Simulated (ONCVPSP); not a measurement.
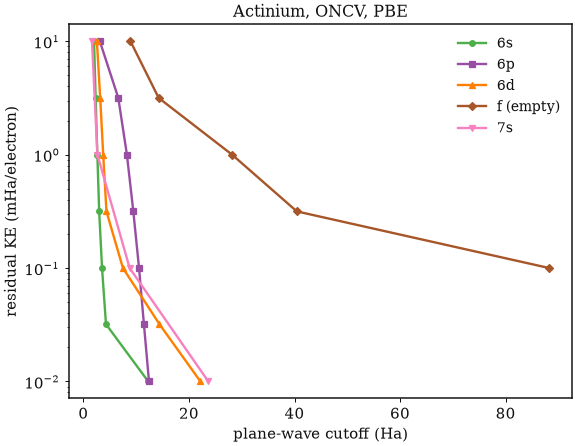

Fig. 1: Residual kinetic energy of the pseudo-waves (the first of each channel, and further valence shells) beyond the plane-wave cutoff, as the generator prints it.

- Hardest wave at 1 mHa per electron: f (empty), with rc = 2.76 bohr and qcut = 4.2 1/bohr. The optimisation minimises, but can't always remove, the kinetic energy above qcut²/2 = 8.8 Ha, and a larger rc would as a rule soften the wave at some cost in transferability.
- Cutoffs for the occupied states: 8.2 Ha for 1 mHa and 11 Ha for 0.1 mHa per electron. The first is set by 6p.
- Cutoffs for 1 mHa per electron: f (empty): 28 Ha; 6p: 8.2 Ha; 6d: 3.8 Ha; 7s: 2.7 Ha; 6s: 2.6 Ha.

Run report: Ac, pseudopotential generation

System: actinium (Ac, Z = 89), core [Xe] 4f14 5d10, reference valence 6s2 6p6 6d1 7s2, valence charge 11.
Method: ONCV potential, PBE, scalar-relativistic, made with ONCVPSP 4.0.1.

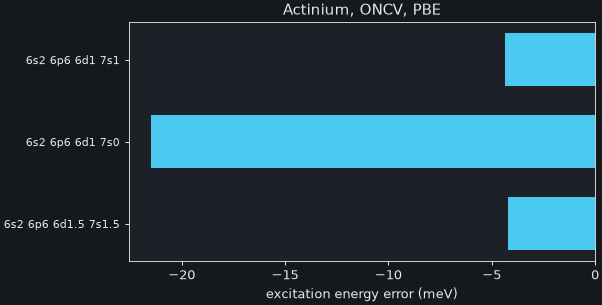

Fig. 2: Errors, all-electron minus pseudo, of the energies of valence configurations relative to the unpolarised reference 6s2 6p6 6d1 7s2. Not all tests gave a result: 1 of 4 tests not solved.

- Worst configuration: 6s2 6p6 6d1 7s0 (charge +2): the error is -21 meV on an all-electron energy of +17.51 eV relative to the reference, or 0.12 %.
- Errors in meV: 6s2 6p6 6d1 7s1: -4.4; 6s2 6p6 6d1 7s0: -21; 6s2 6p6 6d1.5 7s1.5: -4.2.

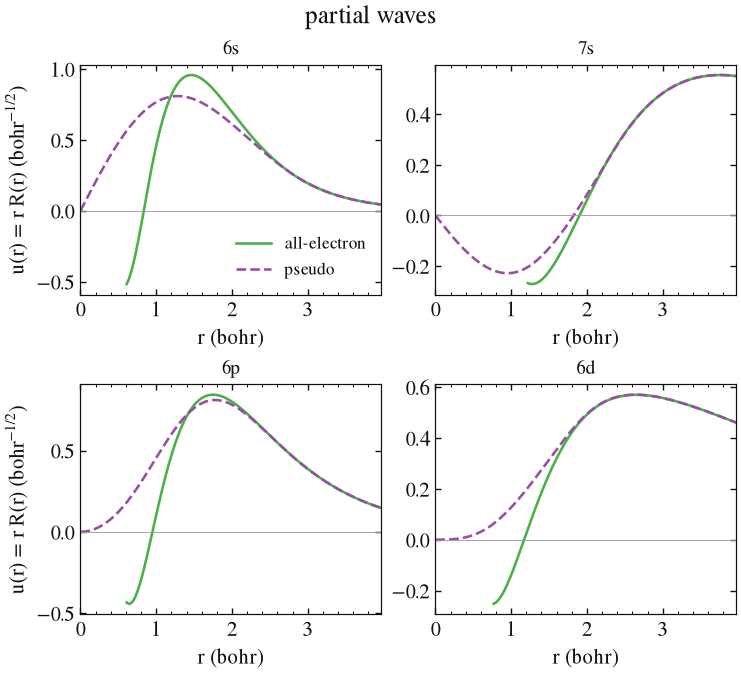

Fig. 3: All-electron valence functions (solid) with their pseudo partners (dashed). The innermost oscillations of some all-electron curves aren't drawn. Reference configuration 6s2 6p6 6d1 7s2.

- Matching radii: 6s at 3.05 bohr; 7s at 3.05 bohr; 6p at 2.85 bohr; 6d at 3.00 bohr. The curves merge smoothly, so the plot gives these only roughly.
- Nodes of the pseudo-waves: 6s has no node; 7s has a node at about 1.8 bohr; 6p has no node; 6d has no node. A node in 7s is expected, since a lower shell of the same l is also in the valence and the two must stay orthogonal.

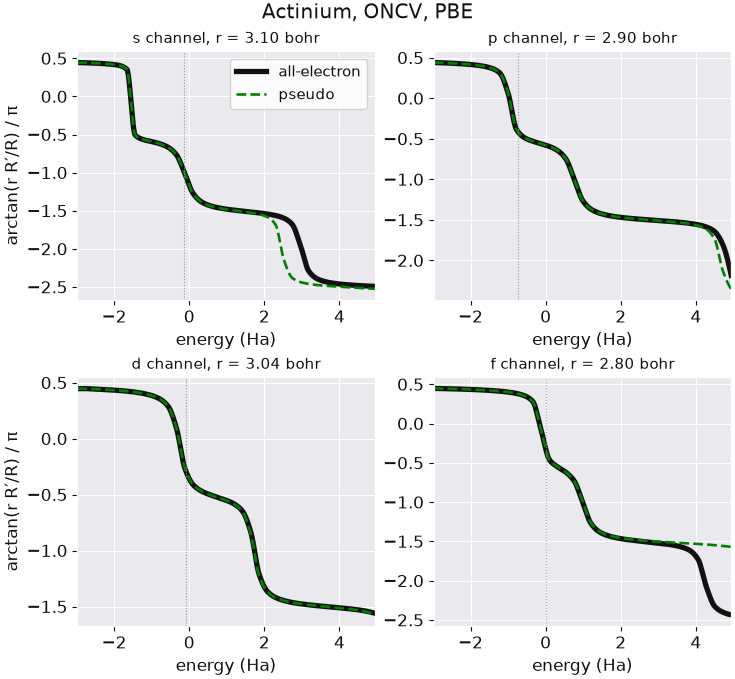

Fig. 4: Unwrapped phase arctan(r R′/R) in units of π against energy, all-electron (solid) and pseudo (dashed); the pseudo phase is matched to the all-electron one at the reference energy. Here R(r) is the radial function. A near-vertical step is a level narrower than the spacing of the points behind the curves. The dotted line marks the reference energy of the channel.

- Ghost states: Going away from the reference energies, the phases part by more than π/2 in: s at about 2.5 Ha (above its reference energy, pseudo phase lower); f at about 4.3 Ha (above its reference energy, pseudo phase higher). Such a step is either a state that only one of the two atoms has or an ordinary level shifted in energy. The separate test gives: no bound ghost flagged; no localised positive-energy state flagged.
- Range over which the phases agree within 0.05 rad: s: up to about 1.8 Ha; p: up to about 4.1 Ha; d: up to about 1.6 Ha; f: up to about 2.9 Ha.

Input and output of the run follow.

**The input**
```
# ATOM AND REFERENCE CONFIGURATION
# atsym  z   nc   nv     iexc    psfile
  Ac 89.00   13    4        4      upf
#
#   n    l    f
    1    0    2.00
    2    0    2.00
    2    1    6.00
    3    0    2.00
    3    1    6.00
    3    2   10.00
    4    0    2.00
    4    1    6.00
    4    2   10.00
    4    3   14.00
    5    0    2.00
    5    1    6.00
    5    2   10.00
    6    0    2.00
    6    1    6.00
    6    2    1.00
    7    0    2.00
#
# PSEUDOPOTENTIAL AND OPTIMIZATION
# lmax
    3
#
#   l,   rc,      ep,       ncon, nbas, qcut
    0    3.05    0.00    4    8    3.00
    1    2.85    0.00    4    7    5.70
    2    3.00    0.00    4    8    2.70
    3    2.76    0.30    3    7    4.20
#
# LOCAL POTENTIAL
# lloc, lpopt,  rc(5),   dvloc0
    4    5    2.15    6.00
#
# VANDERBILT-KLEINMAN-BYLANDER PROJECTORs
# l, nproj, debl
    0    2    0.60
    1    2    1.50
    2    2    3.20
    3    2    0.50
#
# MODEL CORE CHARGE
# icmod, fcfact, rcfact
    1    0.55    0.00
#
# LOG DERIVATIVE ANALYSIS
# epsh1, epsh2, depsh
   -3.00    5.00    0.02
#
# OUTPUT GRID
# rlmax, drl
    6.00    0.01
#
# TEST CONFIGURATIONS
# ncnf
    4
# nvcnf
#   n    l    f
    4
    6    0    2.00
    6    1    6.00
    6    2    1.00
    7    0    1.00
#
    4
    6    0    2.00
    6    1    6.00
    6    2    1.00
    7    0    0.00
#
    4
    6    0    2.00
    6    1    6.00
    6    2    0.00
    7    0    0.00
#
    4
    6    0    2.00
    6    1    6.00
    6    2    1.50
    7    0    1.50
#
```

Run as:
```bash
oncvpsp.x < Ac.dat > Ac.out
```

**The program's output (extracts)**
```
ONCVPSP  (Optimized Norm-Conservinng Vanderbilt PSeudopotential)
scalar-relativistic version 4.0.1

#   n    l    f        energy (Ha)
    1    0    2.00    -3.9367596E+03
    2    0    2.00    -7.2674669E+02
    2    1    6.00    -6.0996297E+02
    3    0    2.00    -1.8122699E+02
    3    1    6.00    -1.4853843E+02
    3    2   10.00    -1.1881101E+02
    4    0    2.00    -4.5031285E+01
    4    1    6.00    -3.4345182E+01
    4    2   10.00    -2.3124342E+01
    4    3   14.00    -1.1052745E+01
    5    0    2.00    -9.6571554E+00
    5    1    6.00    -6.4360339E+00
    5    2   10.00    -2.9446859E+00
    6    0    2.00    -1.4915869E+00
    6    1    6.00    -7.3944880E-01
    6    2    1.00    -8.2770368E-02
    7    0    2.00    -1.4497874E-01

Reference configufation results
  iterations    26
  all-electron total energy (Ha)   -2.57038766D+04

Begin loop to  construct optimized pseudo wave functions
and semi-local pseudopoentials for all angular momenta

Calculating optimized projector #   1

 for l=   0

    Fraction of norm inside rc  0.989631
    Optimizing pswf for qcut=   3.00 a_B^-1,  ecut=   4.49 Ha
    Residual kinetic energy error=  2.34D-05 Ha

    Energy error per electron        Cutoff
         Ha          eV             Ha
         0.01000     0.27211        2.02
         0.00100     0.02721        2.65
         0.00010     0.00272        3.54
         0.00001     0.00027       12.29

Calculating optimized projector #   2

 for l=   0

    Fraction of norm inside rc  0.173675
    Optimizing pswf for qcut=   3.00 a_B^-1,  ecut=   4.49 Ha
    Residual kinetic energy error=  2.60D-04 Ha

    Energy error per electron        Cutoff
         Ha          eV             Ha
         0.01000     0.27211        1.63
         0.00100     0.02721        2.66
         0.00010     0.00272        8.77
         0.00001     0.00027       23.68

   Wellstate for l =  1  n =  8
     eigenvalue =   0.7606
     asymptotic potential =   1.2606
     half-point radius =  5.9565

Calculating optimized projector #   1

 for l=   1

    Fraction of norm inside rc  0.902259
    Optimizing pswf for qcut=   5.70 a_B^-1,  ecut=  16.24 Ha
    Residual kinetic energy error=  4.62D-08 Ha

    Energy error per electron        Cutoff
         Ha          eV             Ha
         0.01000     0.27211        3.12
         0.00100     0.02721        8.25
         0.00010     0.00272       10.55
         0.00001     0.00027       12.43

Calculating optimized projector #   2

 for l=   1

    Fraction of norm inside rc  0.157221
    Optimizing pswf for qcut=   5.70 a_B^-1,  ecut=  16.24 Ha
    Residual kinetic energy error=  1.24D-07 Ha

    Energy error per electron        Cutoff
         Ha          eV             Ha
         0.01000     0.27211        3.91
         0.00100     0.02721        9.18
         0.00010     0.00272       11.63
         0.00001     0.00027       13.41

   Wellstate for l =  2  n =  9
     eigenvalue =   3.1172
     asymptotic potential =   3.6172
     half-point radius =  4.8721

Calculating optimized projector #   1

 for l=   2

    Fraction of norm inside rc  0.422554
    Optimizing pswf for qcut=   2.70 a_B^-1,  ecut=   3.65 Ha
    Residual kinetic energy error=  1.09D-03 Ha

    Energy error per electron        Cutoff
         Ha          eV             Ha
         0.01000     0.27211        2.56
         0.00100     0.02721        3.76
         0.00010     0.00272        7.49
         0.00001     0.00027       22.18

Calculating optimized projector #   2

 for l=   2

    Fraction of norm inside rc  0.213113
    Optimizing pswf for qcut=   2.70 a_B^-1,  ecut=   3.65 Ha
    Residual kinetic energy error=  6.48D-01 Ha

    Energy error per electron        Cutoff
         Ha          eV             Ha
         0.01000     0.27211        5.84
         0.00100     0.02721        8.32
         0.00010     0.00272       15.66
         0.00001     0.00027       26.18

WARNING wellstate: localized bound state found for n= 5 l= 3
WARNING this state with energy  0.00110515
WARNING will be used for the first projector

   Wellstate for l =  3  n =  6
     eigenvalue =   0.5011
     asymptotic potential =   1.0011
     half-point radius =  5.3118

Calculating optimized projector #   1

 for l=   3

    Fraction of norm inside rc  0.764391
    Optimizing pswf for qcut=   4.20 a_B^-1,  ecut=   8.80 Ha
    Residual kinetic energy error=  7.68D-03 Ha

    Energy error per electron        Cutoff
         Ha          eV             Ha
         0.01000     0.27211        8.92
         0.00100     0.02721       28.17
         0.00010     0.00272       88.28

Calculating optimized projector #   2

 for l=   3

    Fraction of norm inside rc  0.174401
    Optimizing pswf for qcut=   4.20 a_B^-1,  ecut=   8.80 Ha
    Residual kinetic energy error=  1.53D-02 Ha

    Energy error per electron        Cutoff
         Ha          eV             Ha
         0.01000     0.27211        9.27
         0.00100     0.02721       20.37
         0.00010     0.00272       34.86
         0.00001     0.00027       47.15

Construct Vanderbilt / Kleinmman-Bylander projectors

B matrix Hermiticity error, ll=   0
   1   2    1.1101E-04

  Orthonormal projector coefficients -2.2662E+00  9.3598E-01

B matrix Hermiticity error, ll=   1
   1   2   -1.2414E-04

  Orthonormal projector coefficients -1.6961E+00  9.2862E-01

B matrix Hermiticity error, ll=   2
   1   2    1.1810E-04

  Orthonormal projector coefficients -1.2503E+00  4.6441E-01

B matrix Hermiticity error, ll=   3
   1   2    5.2967E-05

  Orthonormal projector coefficients -4.7414E+00 -2.1202E+00

Model core correction analysis
  based on d2Exc/dn_idn_j

d2excae - all-electron derivatives

   -2.400479D-02   -1.912533D-02   -4.546745D-03   -1.297676D-03
   -1.917724D-02   -2.073055D-02   -8.048839D-03   -1.439362D-03
   -4.848528D-03   -8.825396D-03   -6.604014D-03   -1.766828D-03
   -1.634044D-03   -2.460655D-03   -2.673504D-03   -1.235280D-03

d2excps - pseudofunction derivatives with no core correction

   -4.359229D-02   -2.284800D-02   -5.006938D-03   -3.495452D-03
   -2.290173D-02   -2.328674D-02   -8.561106D-03   -1.800043D-03
   -5.311077D-03   -9.343350D-03   -6.711800D-03   -1.840172D-03
   -3.835640D-03   -2.828835D-03   -2.753711D-03   -1.480702D-03

rms 2nd derivative error    5.177580E-03

Polynomial model core charge

d2excps - pseudofunction derivatives with core correction

   -1.813564D-02   -1.565972D-02   -4.452493D-03   -1.055486D-03
   -1.571138D-02   -2.041500D-02   -8.419684D-03   -1.245288D-03
   -4.754227D-03   -9.196197D-03   -6.736572D-03   -1.788318D-03
   -1.391804D-03   -2.266552D-03   -2.695134D-03   -1.216359D-03

rms 2nd derivative error    1.921483E-03

Pseudoatom total energy  -30.294757

Diagnostic tests using Vanderbilt-Kleinman-Bylander pseudopotentials
  1 or more projectors used as specified by nproj input data

   l    rcore       rmatch      e in        delta e   norm test  slope test

   0   3.0614095   3.1543605  -1.4915869   0.0000005   1.0001471   1.0001358
   0   3.0614095   3.1543605  -0.1449787   0.0000002   1.0000129   1.0000095

   1   2.8664452   2.9534767  -0.7394488   0.0000002   1.0000850   1.0000873
   1   2.8664452   2.9534767   0.7605512   0.0000099   1.0001114   1.0001114

   2   3.0069589   3.0982566  -0.0827704   0.0000003   1.0000159   1.0000178
   2   3.0069589   3.0982566   3.1172296   0.0000125   1.0001075   1.0001075

   3   2.7653860   2.8493491   0.0011051  -0.0001887   0.9995636   0.9995636
   3   2.7653860   2.8493491   0.5011051  -0.0000015   1.0005296   1.0005296

 Testing for bound ghosts
   n   l    E NL Schr. Eq   E Basis Diag.   E Cutoff

   1   0       -1.491586       -1.491578     28.40
   2   0       -0.144979       -0.141534     28.40

   2   1       -0.739449       -0.739412     27.26

   3   2       -0.082770       -0.080418     38.01

 Testing for highly-localized positive-energy ghosts
       l    <radius>/rc     E Basis Diag.   E Cutoff

Test configuration 0

   n   l     f        eae           eps        diff
   1   0  2.0000-3936.75964276
   2   0  2.0000 -726.74668647
   2   1  6.0000 -609.96296862
   3   0  2.0000 -181.22699204
   3   1  6.0000 -148.53842503
   3   2 10.0000 -118.81100840
   4   0  2.0000  -45.03128508
   4   1  6.0000  -34.34518221
   4   2 10.0000  -23.12434158
   4   3 14.0000  -11.05274549
   5   0  2.0000   -9.65715540
   5   1  6.0000   -6.43603385
   5   2 10.0000   -2.94468589
   6   0  2.0000   -1.49158693   -1.49158639    5.35D-07
   6   1  6.0000   -0.73944880   -0.73944859    2.12D-07
   6   2  1.0000   -0.08277037   -0.08277007    2.99D-07
   7   0  2.0000   -0.14497874   -0.14497854    1.99D-07

    Total energies and differences
      AE_ref= -2.57038766D+04  AE_tst= -2.57038766D+04  dif=  0.00D+00
      PS_ref= -3.02947568D+01  PS_tst= -3.02947568D+01  dif=  6.75D-13
      PSP excitation error= -6.75D-13

Test configuration 1

   n   l     f        eae           eps        diff
   1   0  2.0000-3936.97444227
   2   0  2.0000 -726.96091656
   2   1  6.0000 -610.17719622
   3   0  2.0000 -181.44124361
   3   1  6.0000 -148.75267554
   3   2 10.0000 -119.02522792
   4   0  2.0000  -45.24551349
   4   1  6.0000  -34.55939204
   4   2 10.0000  -23.33852785
   4   3 14.0000  -11.26693063
   5   0  2.0000   -9.87109469
   5   1  6.0000   -6.64983989
   5   2 10.0000   -3.15813610
   6   0  2.0000   -1.70407783   -1.70634408   -2.27D-03
   6   1  6.0000   -0.95085297   -0.95099530   -1.42D-04
   6   2  1.0000   -0.27369279   -0.27345377    2.39D-04
   7   0  1.0000   -0.31870128   -0.31893821   -2.37D-04

    Total energies and differences
      AE_ref= -2.57038766D+04  AE_tst= -2.57036466D+04  dif=  2.30D-01
      PS_ref= -3.02947568D+01  PS_tst= -3.00645621D+01  dif=  2.30D-01
      PSP excitation error= -1.60D-04

Test configuration 2

   n   l     f        eae           eps        diff
   1   0  2.0000-3937.22573634
   2   0  2.0000 -727.21147405
   2   1  6.0000 -610.42774363
   3   0  2.0000 -181.69177052
   3   1  6.0000 -149.00319744
   3   2 10.0000 -119.27572272
   4   0  2.0000  -45.49592035
   4   1  6.0000  -34.80975974
   4   2 10.0000  -23.58885545
   4   3 14.0000  -11.51725124
   5   0  2.0000  -10.12084807
   5   1  6.0000   -6.89931924
   5   2 10.0000   -3.40697541
   6   0  2.0000   -1.95050922   -1.95653233   -6.02D-03
   6   1  6.0000   -1.19388860   -1.19449003   -6.01D-04
   6   2  1.0000   -0.49092224   -0.49043850    4.84D-04

    Total energies and differences
      AE_ref= -2.57038766D+04  AE_tst= -2.57032332D+04  dif=  6.43D-01
      PS_ref= -3.02947568D+01  PS_tst= -2.96505088D+01  dif=  6.44D-01
      PSP excitation error= -7.90D-04

Test configuration 3

psatom: WARNING lschvkbb convergence error n,l,iter=   3   2   4
ea(ii),et,emin,emax -8.947420E-02 -9.842162E-02 -9.842162E-02 -9.842162E-02
run_config: WARNING for fully non-local PS atom, stg. 1
 WARNING no output for configuration 4

Test configuration 4

   n   l     f        eae           eps        diff
   1   0  2.0000-3936.74431956
   2   0  2.0000 -726.73051259
   2   1  6.0000 -609.94680784
   3   0  2.0000 -181.21092750
   3   1  6.0000 -148.52236559
   3   2 10.0000 -118.79488178
   4   0  2.0000  -45.01532967
   4   1  6.0000  -34.32922573
   4   2 10.0000  -23.10836722
   4   3 14.0000  -11.03677835
   5   0  2.0000   -9.64125546
   5   1  6.0000   -6.42012630
   5   2 10.0000   -2.92859872
   6   0  2.0000   -1.47570584   -1.47809790   -2.39D-03
   6   1  6.0000   -0.72543184   -0.72571708   -2.85D-04
   6   2  1.5000   -0.07474848   -0.07457837    1.70D-04
   7   0  1.5000   -0.13905748   -0.13924239   -1.85D-04

    Total energies and differences
      AE_ref= -2.57038766D+04  AE_tst= -2.57038451D+04  dif=  3.16D-02
      PS_ref= -3.02947568D+01  PS_tst= -3.02630235D+01  dif=  3.17D-02
      PSP excitation error= -1.55D-04
```

**Key numbers**

- outcome: generated
- cutoffs needed: 8.2 Ha and 11 Ha (the cutoffs at which the residual kinetic energy of the hardest occupied pseudo-wave falls to 1 and 0.1 mHa per electron); the channels without a valence shell are harder: f needs 28 Ha for 1 mHa
- ghost test: no bound ghost flagged; no localised positive-energy state flagged
- configuration tests: 1 of 4 tests not solved
- rms error of d²Exc/dni dnj: 5.18 mHa without and 1.92 mHa with the model core
- largest excitation error among the tests solved: -21 meV (all-electron minus pseudo) for 6s2 6p6 6d1 7s0
- range over which the phases arctan(r R′/R) at the test radius agree within 0.05 rad (a looser test near the poles than one of phase shifts): s: up to about 1.8 Ha; p: up to about 4.1 Ha; d: up to about 1.6 Ha; f: up to about 2.9 Ha
- hardware: 1 CPU thread, shared host
- wall time: 6.9 s

**Remarks**

Warnings of the program, in the generation or the tests: wellstate: localized bound state found for n= 5 l= 3; psatom: WARNING lschvkbb convergence error n,l,iter= 3 2 4.
